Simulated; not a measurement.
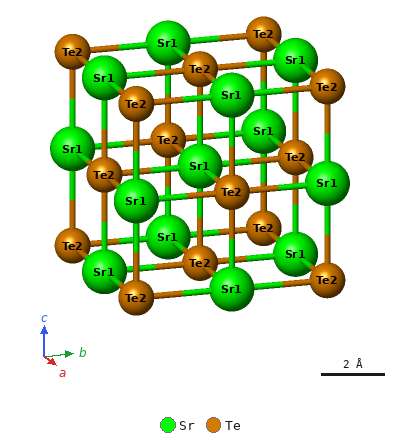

**Figure 1.** The input geometry (ball-and-stick view of the cell 4 times as large as that of the calculation, set on its symmetry axes, seen slightly off an axis; atoms are numbered from 1 in the order of the input). An atom can appear more than once, as a periodic image. Near neighbours in the periodic cell (some may lie outside the picture): Sr has 6 Te at 3.25 Å; Te has 6 Sr at 3.25 Å.

# Single-point calculation, with input and output: SrTe

SrTe (2 atoms in the cell), computed with DFT PBEsol, scalar-relativistic, plane waves, PAW, no spin polarisation.

Figures and captions count atoms from 1; the log counts them from 0 in places.

Input file
```yaml
crystal:
  lattice:
    - [0.0, 3.2457482148, 3.2457482148]
    - [3.2457482148, 0.0, 3.2457482148]
    - [3.2457482148, 3.2457482148, 0.0]
  atoms:
    - { symbol: Sr, position: [0.5, 0.5, 0.5] }
    - { symbol: Te, position: [0.0, 0.0, 0.0] }
basis:
  ecutwfc: 420
  ecutrho_ratio: 4
kpoints:
  mp_grid: { grid: [10, 10, 10] }
hamiltonian:
  xc: pbesol
scf:
  occupations: { method: gaussian, width: 0.05 }
output:
  forces: true
  stress: true
  eigenvalues: true
```

Run on 8 threads of Arm Neoverse V1, 24 GiB of memory available, shared host.

Run as:
```bash
dft run input.yaml --threads 8 --pin off --max-ram 15360MiB --backend cpu --events-out ev --progress --plain --runs-dir out
```

The program's output
```
Engine: dft, aarch64-unknown-linux-gnu
Pseudopotentials: kind: paw
Pseudopotential: Sr, paw, valence charge 10, recommended cutoff 420 eV (normal), Sr.paw
Pseudopotential: Te, paw, valence charge 16, recommended cutoff 420 eV (normal), Te.paw
Functional definition: PBEsol
  exchange = pbesol_x
  correlation = pbesol_c
Crystal: 2 atoms, lattice volume = 68.387 Å³
Basis set: ecut = 420 eV, 1363 PW (Γ), exchange–correlation on 64×64×64 points (8 copies of the dense FFT grid, shifted against one another)
Bands: 17, of which v1, the nominal top of the filled ones, is band 13 counted from 1 (12 counted from 0)
Symmetry: 48 space group operations
Space group: Fm-3m (ITA 225), of the structure as read, at distance tolerance 4.1e-5 Å
k-points: 47 of 1000
Non-local potential: Sr, projectors of the file, l = 0: 3, l = 1: 2, l = 2: 2
Non-local potential: Te, projectors of the file, l = 0: 2, l = 1: 2, l = 2: 2, l = 3: 2
PAW form: soft (Blöchl's): semilocal exchange-correlation on the pseudo side does not see the compensation charge
PAW frozen core: Sr, regenerated for the run's functional, and the local potential with it (the file was generated under x = pbe(κ = 0.804, μ = 0.2195149727645171), c = pbe(β = 0.06672455060314922))
PAW frozen core: Te, regenerated for the run's functional, and the local potential with it (the file was generated under x = pbe(κ = 0.804, μ = 0.2195149727645171), c = pbe(β = 0.06672455060314922))
PAW one-centre angular grid: Sr, 110 points (default); XC on 64 Gauss nodes
PAW one-centre angular grid: Te, 590 points (default); XC on 64 Gauss nodes
Initial density: superposition of atomic densities (neutral atoms: chi_scale 0, normalization atom), corrected by the library's trained network
Initial wavefunctions: pseudopotential atomic-orbital guess
Functional: x = pbesol(κ = 0.804, μ = 0.12345679012345678), c = pbesol(β = 0.046)
SCF iter   1: F=—  HF=-10397.188886 eV  |F-HF|=—  |Δ(HF+E_count)|=         —  Δρ=2.08e-3  dr2=4.26e-3  ethr=1.77e-3  ⟨swp⟩=9.3  Hψ=5271  notcnv=0
preconditioner: auto → none  [insulator: Δε(μ)=1.380 eV  Ē_g=13.613 eV  σ=0.050 eV  W_gap=1.00  n_scr=14 (ndim 8)  ℏωp=16.8 eV  f_vac=0.000  D(μ)=0.00/eV (n_scr^D=0)  ε∞_Penn≈2.5]
SCF iter   2: F=—  HF=-10397.188160 eV  |F-HF|=—  |Δ(HF+E_count)|=   7.25e-4  Δρ=8.20e-4  dr2=2.77e-4  ethr=1.64e-5  ⟨swp⟩=2.3  Hψ=1746  notcnv=0
SCF iter   3: F=—  HF=-10397.188264 eV  |F-HF|=—  |Δ(HF+E_count)|=   1.04e-4  Δρ=3.22e-4  dr2=4.32e-5  ethr=1.07e-6  ⟨swp⟩=2.2  Hψ=1156  notcnv=0
SCF iter   4: F=—  HF=-10397.188288 eV  |F-HF|=—  |Δ(HF+E_count)|=   2.41e-5  Δρ=3.25e-5  dr2=7.95e-7  ethr=1.66e-7  ⟨swp⟩=2.0  Hψ=979  notcnv=0
iter 5 did not close the SCF: its close was put off for the readings that it lacked (scf_convergence_deferred on its scf_iter line)
SCF iter   5: F=-10397.188288 eV  HF=-10397.188288 eV  |F-HF|=6.11e-10  |Δ(HF+E_count)|=   1.88e-8  Δρ=4.94e-6  dr2=7.50e-9  ethr=3.06e-9  ⟨swp⟩=2.3  Hψ=1350  notcnv=0
SCF iter   6: F=-10397.188288 eV  HF=-10397.188288 eV  |F-HF|=2.07e-9  |Δ(HF+E_count)|=   4.13e-9  Δρ=1.29e-6  dr2=1.58e-9  ethr=2.89e-11  ⟨swp⟩=4.0  Hψ=4086  notcnv=0
SCF 1 converged in 6 iterations: F = -10397.188288 eV  dr2 = 1.58e-9
  greatest PAW one-centre occupation: 0.998 electrons in one spin orbital (limit 2), on the Te atom at site 1 (counted from 0), in its partial waves of l = 2
```

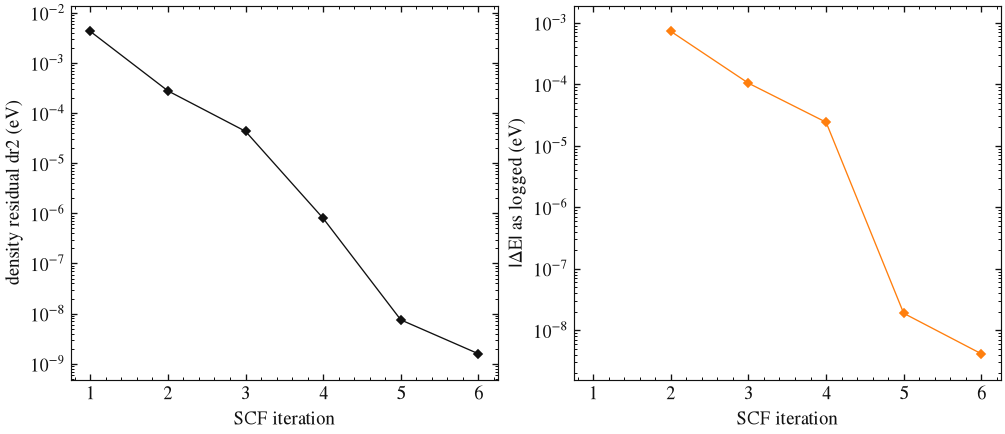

**Figure 2.** Convergence of the self-consistent field: density residual dr2 and size of the energy change against the SCF iteration. The residual falls at every step.

```
SCF converged after 6 iterations
Free energy (F): -10397.188288 eV
Harris-Foulkes:  -10397.188288 eV  (|F-HF|=2.07e-9)
Internal energy: -10397.188288 eV  (E = F + TS)
E sigma→0 (E₀):  -10397.188288 eV
Fermi energy:    8.184305 eV
--- Per-component energies (eV) ---
  E_band       = -353.311424
  E_kinetic    = 428.352929
  E_local      = -2010.352106  (includes V_loc(G=0)·N_el)
  E_nonlocal   = -103.899157
  E_hartree    = 1011.721862
  E_xc         = -296.504708
  E_vxc        = -267.689241  (∫ρ·V_xc dr)
  E_paw        = -7229.939969  (= ΣΔE_a)
  E_vpaw       = -423.165638  (= ΣTr[D̂ρ^β])
  E_aug_tail   = -0.000165  (compensation charges beyond the density's cutoff)
  E_ewald      = -2197.076136
  E_core_change = 0.509163  (= ΣΔE_core)
  E_smearing   = -0.000000  (= −TS)
  E_closure    = 0.000000  (closes the sum)
  Σ components = -10397.188288   (vs F -10397.188288, Δ=0.00e0)
--- Forces (eV/Å), atoms counted from 1 ---
  atom   1  Sr    -0.00000000     0.00000000     0.00000000
  atom   2  Te    -0.00000000     0.00000000    -0.00000000
  max |Σ_I F_I| component: 2.76e-30 eV/Å
--- Stress (GPa, compression-positive) ---
        2.107054      -0.000000       0.000000
        0.000000       2.107054       0.000000
        0.000000      -0.000000       2.107054
  P = ⅓ Tr σ = 2.1071 GPa (21.071 kbar)
--- Band table (eV; the first three rows and the last of 47) ---
  k-point 0: bands = ["-27.7170", "-27.7170", "-27.7029", "-27.7029", "-27.7029", "-26.8631", "-8.9005", "-8.9005", "-8.9005", "-2.7962", "7.4761", "7.4761", "7.4761", "10.5425", "10.6268", "10.6268", "10.6268"]
  k-point 1: bands = ["-27.7170", "-27.7170", "-27.7029", "-27.7029", "-27.7029", "-26.8624", "-8.9201", "-8.9010", "-8.9010", "-2.7259", "6.9574", "7.2948", "7.2948", "10.5782", "10.7788", "10.7788", "11.1710"]
  k-point 2: bands = ["-27.7170", "-27.7170", "-27.7028", "-27.7028", "-27.7028", "-26.8607", "-8.9704", "-8.9025", "-8.9025", "-2.5359", "6.0098", "6.9098", "6.9098", "10.5754", "11.1674", "11.1674", "12.3613"]
  k-point 46: bands = ["-27.7223", "-27.7168", "-27.7028", "-27.7024", "-27.7020", "-26.8479", "-9.0004", "-8.9770", "-8.9634", "-2.1428", "5.5897", "5.8470", "5.9357", "10.6425", "12.0785", "12.0864", "13.4821"]
```

Summary

| quantity | value |
| --- | --- |
| outcome | converged |
| space group (tolerance 0.01 Å) | Fm-3m (225) |
| electrons treated | 26 |
| free energy | −10397.1883 eV |
| Fermi energy | 8.184 eV |
| gap on the k-point mesh | 1.42 eV |
| pressure | 2.11 GPa |
| largest force (length of the vector) | under 0.001 eV/Å |
| wall time | 0.72 s (CPU time 4 s) |
| peak memory | 0.41 GiB |
